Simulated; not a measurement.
# Run report: SiPH₇, molecular dynamics (part 1 of 4)

The run: molecular dynamics of SiPH₇. Method and program: RHF/def2-SVP.

It belongs to a series of runs on one base structure; here: dynamics from the highest image of the converged band.

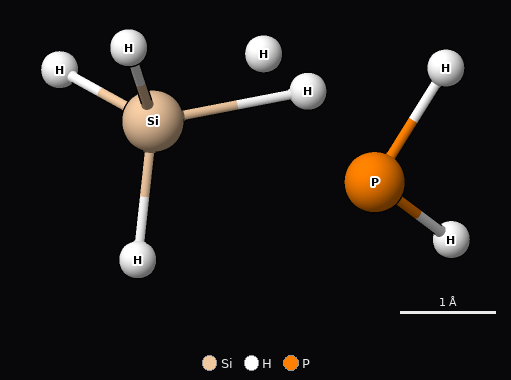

The input geometry (ball-and-stick view, seen at a tilt).

The input
```yaml
crystal:
  periodic: [false, false, false]
  atoms:
    - { symbol: Si, position_ang: [-0.118501, 0.102612, -0.099165] }
    - { symbol: H, position_ang: [0.051125, -0.504997, 1.516098] }
    - { symbol: H, position_ang: [1.379467, 0.066552, -0.081368] }
    - { symbol: H, position_ang: [-0.447929, 1.532662, -0.182285] }
    - { symbol: H, position_ang: [-0.489621, -0.886166, -1.122282] }
    - { symbol: P, position_ang: [-2.708791, -0.163728, 0.663911] }
    - { symbol: H, position_ang: [-2.833022, -1.487199, 1.157211] }
    - { symbol: H, position_ang: [-2.814732, 0.466229, 1.929844] }
    - { symbol: H, position_ang: [-0.842395, -0.438066, 1.351336] }
basis:
  gaussian: { orbitals: def2-SVP }
hamiltonian:
  xc: hf
md:
  timestep: 0.5
  n_steps: 200
  ensemble: nve
  temperature: 100.0
  initial_velocities: maxwell_boltzmann
  seed: 7858
```

Machine: 1 thread of Arm Neoverse V2, 24 GiB of memory available, shared host.

Launch command:
```bash
dft run input.yaml --threads 1 --pin off --max-ram 2048MiB --backend cpu --events-out ev --progress --plain --runs-dir out
```

What the program printed
```
Engine: dft, aarch64-unknown-linux-gnu
Functional definition: HF
  exchange = exact_x
  correlation = 0
733 factors; integrals over basis functions are off by at most 5.7e-4 eV
mean field evaluation 1: about -17233.4546 eV, gradient 1.7e1 eV
mean field evaluation 2: about -17233.4550 eV, gradient 1.7e1 eV
mean field evaluation 4: about -17234.8791 eV, gradient 1.8e0 eV
mean field evaluation 8: about -17234.8999 eV, gradient 1.9e-3 eV
mean field -17234.89992278 eV, -633.3708899274 hartree, gradient 1.0e-5 eV, S^2 0.000000; 0 other end points of the search recorded, 0 dependent functions left out
the calculation of the forces begins
reference -17234.89992278 eV, -633.3708899274 hartree; 18, 18 occupied and 53, 53 virtual orbitals, 733 factors
md step     0: t =     0.00 fs  T =   100.0 K  F+E_penalty+E_count = -17234.89992278 eV  E_kin = 0.090482 eV  conserved = -17234.80944078 eV  (27 SCF iters)
these checks for a lower state are left out or cut short: starts, cluster_reference, orbital_swaps, neighbouring_geometries, increment
733 factors; integrals over basis functions are off by at most 5.6e-4 eV
mean field -17234.89786445 eV, -633.3708142851 hartree, gradient 1.4e-5 eV, S^2 0.000000; 0 other end points of the search recorded, 0 dependent functions left out
the calculation of the forces begins
reference -17234.89786445 eV, -633.3708142851 hartree; 18, 18 occupied and 53, 53 virtual orbitals, 733 factors
md step     1: t =     0.50 fs  T =    97.8 K  F+E_penalty+E_count = -17234.89786445 eV  E_kin = 0.088446 eV  conserved = -17234.80941799 eV  (22 SCF iters)
[... from here on the SCF iterations and repeated set-up lines of each step are left out, up to the last step ...]
md step     2: t =     1.00 fs  T =    91.2 K  F+E_penalty+E_count = -17234.89190535 eV  E_kin = 0.082553 eV  conserved = -17234.80935220 eV  (22 SCF iters)
md step     3: t =     1.50 fs  T =    81.6 K  F+E_penalty+E_count = -17234.88309153 eV  E_kin = 0.073839 eV  conserved = -17234.80925271 eV  (22 SCF iters)
md step     4: t =     2.00 fs  T =    70.6 K  F+E_penalty+E_count = -17234.87299401 eV  E_kin = 0.063857 eV  conserved = -17234.80913686 eV  (22 SCF iters)
md step     5: t =     2.50 fs  T =    60.1 K  F+E_penalty+E_count = -17234.86344038 eV  E_kin = 0.054416 eV  conserved = -17234.80902464 eV  (21 SCF iters)
md step     6: t =     3.00 fs  T =    52.2 K  F+E_penalty+E_count = -17234.85619552 eV  E_kin = 0.047260 eV  conserved = -17234.80893601 eV  (21 SCF iters)
md step     7: t =     3.50 fs  T =    48.4 K  F+E_penalty+E_count = -17234.85265638 eV  E_kin = 0.043772 eV  conserved = -17234.80888400 eV  (22 SCF iters)
md step     8: t =     4.00 fs  T =    49.5 K  F+E_penalty+E_count = -17234.85364725 eV  E_kin = 0.044776 eV  conserved = -17234.80887147 eV  (21 SCF iters)
md step     9: t =     4.50 fs  T =    55.8 K  F+E_penalty+E_count = -17234.85937314 eV  E_kin = 0.050482 eV  conserved = -17234.80889071 eV  (22 SCF iters)
md step    10: t =     5.00 fs  T =    67.0 K  F+E_penalty+E_count = -17234.86954568 eV  E_kin = 0.060622 eV  conserved = -17234.80892378 eV  (22 SCF iters)
md step    11: t =     5.50 fs  T =    82.6 K  F+E_penalty+E_count = -17234.88365602 eV  E_kin = 0.074708 eV  conserved = -17234.80894850 eV  (21 SCF iters)
md step    12: t =     6.00 fs  T =   102.1 K  F+E_penalty+E_count = -17234.90132549 eV  E_kin = 0.092384 eV  conserved = -17234.80894185 eV  (21 SCF iters)
md step    13: t =     6.50 fs  T =   125.8 K  F+E_penalty+E_count = -17234.92267272 eV  E_kin = 0.113790 eV  conserved = -17234.80888278 eV  (21 SCF iters)
md step    14: t =     7.00 fs  T =   154.6 K  F+E_penalty+E_count = -17234.94865386 eV  E_kin = 0.139901 eV  conserved = -17234.80875310 eV  (21 SCF iters)
md step    15: t =     7.50 fs  T =   191.0 K  F+E_penalty+E_count = -17234.98136377 eV  E_kin = 0.172828 eV  conserved = -17234.80853610 eV  (21 SCF iters)
md step    16: t =     8.00 fs  T =   238.8 K  F+E_penalty+E_count = -17235.02431009 eV  E_kin = 0.216093 eV  conserved = -17234.80821672 eV  (21 SCF iters)
md step    17: t =     8.50 fs  T =   303.8 K  F+E_penalty+E_count = -17235.08266490 eV  E_kin = 0.274879 eV  conserved = -17234.80778623 eV  (21 SCF iters)
md step    18: t =     9.00 fs  T =   393.7 K  F+E_penalty+E_count = -17235.16344425 eV  E_kin = 0.356194 eV  conserved = -17234.80725059 eV  (21 SCF iters)
md step    19: t =     9.50 fs  T =   518.1 K  F+E_penalty+E_count = -17235.27546574 eV  E_kin = 0.468807 eV  conserved = -17234.80665873 eV  (20 SCF iters)
md step    20: t =    10.00 fs  T =   688.0 K  F+E_penalty+E_count = -17235.42870562 eV  E_kin = 0.622560 eV  conserved = -17234.80614568 eV  (20 SCF iters)
md step    21: t =    10.50 fs  T =   913.3 K  F+E_penalty+E_count = -17235.63240054 eV  E_kin = 0.826399 eV  conserved = -17234.80600177 eV  (21 SCF iters)
md step    22: t =    11.00 fs  T =  1198.3 K  F+E_penalty+E_count = -17235.89094284 eV  E_kin = 1.084211 eV  conserved = -17234.80673209 eV  (20 SCF iters)
md step    23: t =    11.50 fs  T =  1533.7 K  F+E_penalty+E_count = -17236.19673734 eV  E_kin = 1.387684 eV  conserved = -17234.80905375 eV  (20 SCF iters)
md step    24: t =    12.00 fs  T =  1886.0 K  F+E_penalty+E_count = -17236.52020587 eV  E_kin = 1.706470 eV  conserved = -17234.81373584 eV  (20 SCF iters)
md step    25: t =    12.50 fs  T =  2186.7 K  F+E_penalty+E_count = -17236.79970653 eV  E_kin = 1.978578 eV  conserved = -17234.82112814 eV  (22 SCF iters)
md step    26: t =    13.00 fs  T =  2331.4 K  F+E_penalty+E_count = -17236.93945647 eV  E_kin = 2.109484 eV  conserved = -17234.82997203 eV  (20 SCF iters)
md step    27: t =    13.50 fs  T =  2209.2 K  F+E_penalty+E_count = -17236.83417596 eV  E_kin = 1.998926 eV  conserved = -17234.83524946 eV  (20 SCF iters)
md step    28: t =    14.00 fs  T =  1790.9 K  F+E_penalty+E_count = -17236.44841283 eV  E_kin = 1.620417 eV  conserved = -17234.82799581 eV  (20 SCF iters)
md step    29: t =    14.50 fs  T =  1251.4 K  F+E_penalty+E_count = -17235.93787664 eV  E_kin = 1.132271 eV  conserved = -17234.80560572 eV  (19 SCF iters)
md step    30: t =    15.00 fs  T =   959.5 K  F+E_penalty+E_count = -17235.65576619 eV  E_kin = 0.868176 eV  conserved = -17234.78759061 eV  (20 SCF iters)
md step    31: t =    15.50 fs  T =  1179.6 K  F+E_penalty+E_count = -17235.86392757 eV  E_kin = 1.067340 eV  conserved = -17234.79658771 eV  (19 SCF iters)
md step    32: t =    16.00 fs  T =  1784.2 K  F+E_penalty+E_count = -17236.43439322 eV  E_kin = 1.614360 eV  conserved = -17234.82003278 eV  (19 SCF iters)
md step    33: t =    16.50 fs  T =  2407.8 K  F+E_penalty+E_count = -17237.01160208 eV  E_kin = 2.178666 eV  conserved = -17234.83293582 eV  (19 SCF iters)
md step    34: t =    17.00 fs  T =  2796.4 K  F+E_penalty+E_count = -17237.36178041 eV  E_kin = 2.530201 eV  conserved = -17234.83157981 eV  (19 SCF iters)
md step    35: t =    17.50 fs  T =  2910.9 K  F+E_penalty+E_count = -17237.45832109 eV  E_kin = 2.633884 eV  conserved = -17234.82443721 eV  (19 SCF iters)
md step    36: t =    18.00 fs  T =  2829.0 K  F+E_penalty+E_count = -17237.37744428 eV  E_kin = 2.559754 eV  conserved = -17234.81769022 eV  (19 SCF iters)
md step    37: t =    18.50 fs  T =  2643.7 K  F+E_penalty+E_count = -17237.20518127 eV  E_kin = 2.392054 eV  conserved = -17234.81312774 eV  (19 SCF iters)
md step    38: t =    19.00 fs  T =  2423.9 K  F+E_penalty+E_count = -17237.00365673 eV  E_kin = 2.193160 eV  conserved = -17234.81049625 eV  (19 SCF iters)
md step    39: t =    19.50 fs  T =  2211.3 K  F+E_penalty+E_count = -17236.80997711 eV  E_kin = 2.000859 eV  conserved = -17234.80911853 eV  (20 SCF iters)
md step    40: t =    20.00 fs  T =  2028.6 K  F+E_penalty+E_count = -17236.64399690 eV  E_kin = 1.835558 eV  conserved = -17234.80843872 eV  (20 SCF iters)
md step    41: t =    20.50 fs  T =  1887.2 K  F+E_penalty+E_count = -17236.51566390 eV  E_kin = 1.707562 eV  conserved = -17234.80810231 eV  (21 SCF iters)
md step    42: t =    21.00 fs  T =  1792.7 K  F+E_penalty+E_count = -17236.42995320 eV  E_kin = 1.622038 eV  conserved = -17234.80791489 eV  (20 SCF iters)
md step    43: t =    21.50 fs  T =  1748.2 K  F+E_penalty+E_count = -17236.38963568 eV  E_kin = 1.581846 eV  conserved = -17234.80778957 eV  (21 SCF iters)
md step    44: t =    22.00 fs  T =  1755.9 K  F+E_penalty+E_count = -17236.39652029 eV  E_kin = 1.588813 eV  conserved = -17234.80770710 eV  (20 SCF iters)
md step    45: t =    22.50 fs  T =  1817.0 K  F+E_penalty+E_count = -17236.45172794 eV  E_kin = 1.644042 eV  conserved = -17234.80768563 eV  (20 SCF iters)
md step    46: t =    23.00 fs  T =  1931.5 K  F+E_penalty+E_count = -17236.55541441 eV  E_kin = 1.747653 eV  conserved = -17234.80776144 eV  (20 SCF iters)
md step    47: t =    23.50 fs  T =  2097.9 K  F+E_penalty+E_count = -17236.70621034 eV  E_kin = 1.898229 eV  conserved = -17234.80798133 eV  (20 SCF iters)
md step    48: t =    24.00 fs  T =  2312.2 K  F+E_penalty+E_count = -17236.90049476 eV  E_kin = 2.092085 eV  conserved = -17234.80840965 eV  (23 SCF iters)
md step    49: t =    24.50 fs  T =  2566.6 K  F+E_penalty+E_count = -17237.13143794 eV  E_kin = 2.322297 eV  conserved = -17234.80914136 eV  (20 SCF iters)
md step    50: t =    25.00 fs  T =  2848.4 K  F+E_penalty+E_count = -17237.38761834 eV  E_kin = 2.577289 eV  conserved = -17234.81032960 eV  (19 SCF iters)
md step    51: t =    25.50 fs  T =  3137.4 K  F+E_penalty+E_count = -17237.65094809 eV  E_kin = 2.838760 eV  conserved = -17234.81218830 eV  (19 SCF iters)
md step    52: t =    26.00 fs  T =  3402.9 K  F+E_penalty+E_count = -17237.89396506 eV  E_kin = 3.079027 eV  conserved = -17234.81493762 eV  (19 SCF iters)
md step    53: t =    26.50 fs  T =  3601.8 K  F+E_penalty+E_count = -17238.07754792 eV  E_kin = 3.258968 eV  conserved = -17234.81857972 eV  (19 SCF iters)
md step    54: t =    27.00 fs  T =  3680.6 K  F+E_penalty+E_count = -17238.15261981 eV  E_kin = 3.330259 eV  conserved = -17234.82236130 eV  (19 SCF iters)
md step    55: t =    27.50 fs  T =  3591.4 K  F+E_penalty+E_count = -17238.07358701 eV  E_kin = 3.249554 eV  conserved = -17234.82403278 eV  (19 SCF iters)
md step    56: t =    28.00 fs  T =  3329.2 K  F+E_penalty+E_count = -17237.83242922 eV  E_kin = 3.012297 eV  conserved = -17234.82013235 eV  (19 SCF iters)
md step    57: t =    28.50 fs  T =  2978.9 K  F+E_penalty+E_count = -17237.50495367 eV  E_kin = 2.695356 eV  conserved = -17234.80959813 eV  (19 SCF iters)
md step    58: t =    29.00 fs  T =  2715.7 K  F+E_penalty+E_count = -17237.25609214 eV  E_kin = 2.457185 eV  conserved = -17234.79890681 eV  (19 SCF iters)
md step    59: t =    29.50 fs  T =  2701.4 K  F+E_penalty+E_count = -17237.24241622 eV  E_kin = 2.444273 eV  conserved = -17234.79814365 eV  (20 SCF iters)
md step    60: t =    30.00 fs  T =  2948.2 K  F+E_penalty+E_count = -17237.47525270 eV  E_kin = 2.667565 eV  conserved = -17234.80768726 eV  (19 SCF iters)
md step    61: t =    30.50 fs  T =  3312.5 K  F+E_penalty+E_count = -17237.81505029 eV  E_kin = 2.997228 eV  conserved = -17234.81782237 eV  (19 SCF iters)
md step    62: t =    31.00 fs  T =  3625.6 K  F+E_penalty+E_count = -17238.10246125 eV  E_kin = 3.280560 eV  conserved = -17234.82190075 eV  (19 SCF iters)
md step    63: t =    31.50 fs  T =  3799.1 K  F+E_penalty+E_count = -17238.25815820 eV  E_kin = 3.437463 eV  conserved = -17234.82069549 eV  (19 SCF iters)
md step    64: t =    32.00 fs  T =  3829.0 K  F+E_penalty+E_count = -17238.28205648 eV  E_kin = 3.464572 eV  conserved = -17234.81748417 eV  (19 SCF iters)
md step    65: t =    32.50 fs  T =  3752.9 K  F+E_penalty+E_count = -17238.21009179 eV  E_kin = 3.395681 eV  conserved = -17234.81441095 eV  (19 SCF iters)
md step    66: t =    33.00 fs  T =  3613.6 K  F+E_penalty+E_count = -17238.08179398 eV  E_kin = 3.269633 eV  conserved = -17234.81216143 eV  (19 SCF iters)
md step    67: t =    33.50 fs  T =  3445.1 K  F+E_penalty+E_count = -17237.92788477 eV  E_kin = 3.117195 eV  conserved = -17234.81068980 eV  (20 SCF iters)
md step    68: t =    34.00 fs  T =  3270.8 K  F+E_penalty+E_count = -17237.76925118 eV  E_kin = 2.959494 eV  conserved = -17234.80975712 eV  (20 SCF iters)
md step    69: t =    34.50 fs  T =  3106.0 K  F+E_penalty+E_count = -17237.61955738 eV  E_kin = 2.810408 eV  conserved = -17234.80914949 eV  (20 SCF iters)
md step    70: t =    35.00 fs  T =  2961.1 K  F+E_penalty+E_count = -17237.48798405 eV  E_kin = 2.679259 eV  conserved = -17234.80872529 eV  (20 SCF iters)
md step    71: t =    35.50 fs  T =  2843.4 K  F+E_penalty+E_count = -17237.38112871 eV  E_kin = 2.572724 eV  conserved = -17234.80840477 eV  (20 SCF iters)
md step    72: t =    36.00 fs  T =  2758.5 K  F+E_penalty+E_count = -17237.30408131 eV  E_kin = 2.495931 eV  conserved = -17234.80815043 eV  (22 SCF iters)
md step    73: t =    36.50 fs  T =  2711.0 K  F+E_penalty+E_count = -17237.26092855 eV  E_kin = 2.452979 eV  conserved = -17234.80794917 eV  (20 SCF iters)
md step    74: t =    37.00 fs  T =  2704.5 K  F+E_penalty+E_count = -17237.25492097 eV  E_kin = 2.447122 eV  conserved = -17234.80779946 eV  (20 SCF iters)
md step    75: t =    37.50 fs  T =  2741.7 K  F+E_penalty+E_count = -17237.28845224 eV  E_kin = 2.480739 eV  conserved = -17234.80771312 eV  (20 SCF iters)
md step    76: t =    38.00 fs  T =  2823.9 K  F+E_penalty+E_count = -17237.36287664 eV  E_kin = 2.555162 eV  conserved = -17234.80771427 eV  (20 SCF iters)
md step    77: t =    38.50 fs  T =  2951.2 K  F+E_penalty+E_count = -17237.47813737 eV  E_kin = 2.670288 eV  conserved = -17234.80784934 eV  (20 SCF iters)
md step    78: t =    39.00 fs  T =  3120.9 K  F+E_penalty+E_count = -17237.63208289 eV  E_kin = 2.823883 eV  conserved = -17234.80819984 eV  (20 SCF iters)
md step    79: t =    39.50 fs  T =  3327.1 K  F+E_penalty+E_count = -17237.81929908 eV  E_kin = 3.010400 eV  conserved = -17234.80889876 eV  (19 SCF iters)
md step    80: t =    40.00 fs  T =  3557.7 K  F+E_penalty+E_count = -17238.02925253 eV  E_kin = 3.219107 eV  conserved = -17234.81014588 eV  (19 SCF iters)
md step    81: t =    40.50 fs  T =  3792.4 K  F+E_penalty+E_count = -17238.24360018 eV  E_kin = 3.431395 eV  conserved = -17234.81220495 eV  (19 SCF iters)
md step    82: t =    41.00 fs  T =  3998.1 K  F+E_penalty+E_count = -17238.43287970 eV  E_kin = 3.617551 eV  conserved = -17234.81532853 eV  (19 SCF iters)
md step    83: t =    41.50 fs  T =  4127.4 K  F+E_penalty+E_count = -17238.55403343 eV  E_kin = 3.734565 eV  conserved = -17234.81946815 eV  (19 SCF iters)
md step    84: t =    42.00 fs  T =  4122.2 K  F+E_penalty+E_count = -17238.55345641 eV  E_kin = 3.729885 eV  conserved = -17234.82357135 eV  (19 SCF iters)
md step    85: t =    42.50 fs  T =  3935.5 K  F+E_penalty+E_count = -17238.38558348 eV  E_kin = 3.560885 eV  conserved = -17234.82469889 eV  (19 SCF iters)
md step    86: t =    43.00 fs  T =  3578.8 K  F+E_penalty+E_count = -17238.05695439 eV  E_kin = 3.238151 eV  conserved = -17234.81880385 eV  (19 SCF iters)
md step    87: t =    43.50 fs  T =  3174.7 K  F+E_penalty+E_count = -17237.67847795 eV  E_kin = 2.872523 eV  conserved = -17234.80595519 eV  (19 SCF iters)
md step    88: t =    44.00 fs  T =  2934.5 K  F+E_penalty+E_count = -17237.45100195 eV  E_kin = 2.655231 eV  conserved = -17234.79577071 eV  (19 SCF iters)
md step    89: t =    44.50 fs  T =  3011.6 K  F+E_penalty+E_count = -17237.52394048 eV  E_kin = 2.724970 eV  conserved = -17234.79896999 eV  (18 SCF iters)
md step    90: t =    45.00 fs  T =  3359.0 K  F+E_penalty+E_count = -17237.85113729 eV  E_kin = 3.039309 eV  conserved = -17234.81182801 eV  (19 SCF iters)
md step    91: t =    45.50 fs  T =  3777.7 K  F+E_penalty+E_count = -17238.24018084 eV  E_kin = 3.418177 eV  conserved = -17234.82200402 eV  (19 SCF iters)
md step    92: t =    46.00 fs  T =  4087.7 K  F+E_penalty+E_count = -17238.52298973 eV  E_kin = 3.698656 eV  conserved = -17234.82433398 eV  (19 SCF iters)
md step    93: t =    46.50 fs  T =  4220.5 K  F+E_penalty+E_count = -17238.64030649 eV  E_kin = 3.818762 eV  conserved = -17234.82154497 eV  (19 SCF iters)
md step    94: t =    47.00 fs  T =  4195.5 K  F+E_penalty+E_count = -17238.61364382 eV  E_kin = 3.796169 eV  conserved = -17234.81747455 eV  (19 SCF iters)
md step    95: t =    47.50 fs  T =  4064.6 K  F+E_penalty+E_count = -17238.49177755 eV  E_kin = 3.677720 eV  conserved = -17234.81405766 eV  (22 SCF iters)
md step    96: t =    48.00 fs  T =  3877.2 K  F+E_penalty+E_count = -17238.31982997 eV  E_kin = 3.508127 eV  conserved = -17234.81170280 eV  (19 SCF iters)
md step    97: t =    48.50 fs  T =  3669.5 K  F+E_penalty+E_count = -17238.13043460 eV  E_kin = 3.320221 eV  conserved = -17234.81021385 eV  (20 SCF iters)
md step    98: t =    49.00 fs  T =  3465.4 K  F+E_penalty+E_count = -17237.94489485 eV  E_kin = 3.135598 eV  conserved = -17234.80929689 eV  (20 SCF iters)
md step    99: t =    49.50 fs  T =  3280.2 K  F+E_penalty+E_count = -17237.77668538 eV  E_kin = 2.967963 eV  conserved = -17234.80872257 eV  (20 SCF iters)
md step   100: t =    50.00 fs  T =  3123.4 K  F+E_penalty+E_count = -17237.63447038 eV  E_kin = 2.826125 eV  conserved = -17234.80834563 eV  (20 SCF iters)
md step   101: t =    50.50 fs  T =  3001.7 K  F+E_penalty+E_count = -17237.52408417 eV  E_kin = 2.716000 eV  conserved = -17234.80808414 eV  (20 SCF iters)
md step   102: t =    51.00 fs  T =  2919.6 K  F+E_penalty+E_count = -17237.44965138 eV  E_kin = 2.641753 eV  conserved = -17234.80789819 eV  (20 SCF iters)
md step   103: t =    51.50 fs  T =  2880.5 K  F+E_penalty+E_count = -17237.41413482 eV  E_kin = 2.606364 eV  conserved = -17234.80777062 eV  (20 SCF iters)
md step   104: t =    52.00 fs  T =  2886.6 K  F+E_penalty+E_count = -17237.41955173 eV  E_kin = 2.611852 eV  conserved = -17234.80769963 eV  (20 SCF iters)
md step   105: t =    52.50 fs  T =  2939.0 K  F+E_penalty+E_count = -17237.46698126 eV  E_kin = 2.659287 eV  conserved = -17234.80769443 eV  (20 SCF iters)
md step   106: t =    53.00 fs  T =  3037.8 K  F+E_penalty+E_count = -17237.55640764 eV  E_kin = 2.748628 eV  conserved = -17234.80777983 eV  (20 SCF iters)
md step   107: t =    53.50 fs  T =  3181.1 K  F+E_penalty+E_count = -17237.68635359 eV  E_kin = 2.878352 eV  conserved = -17234.80800190 eV  (20 SCF iters)
```

The run behind this (9 atoms in its input) took 1.8 min on one thread of Arm Neoverse V2. The machine was shared, so the time is rough. The program was a development build.
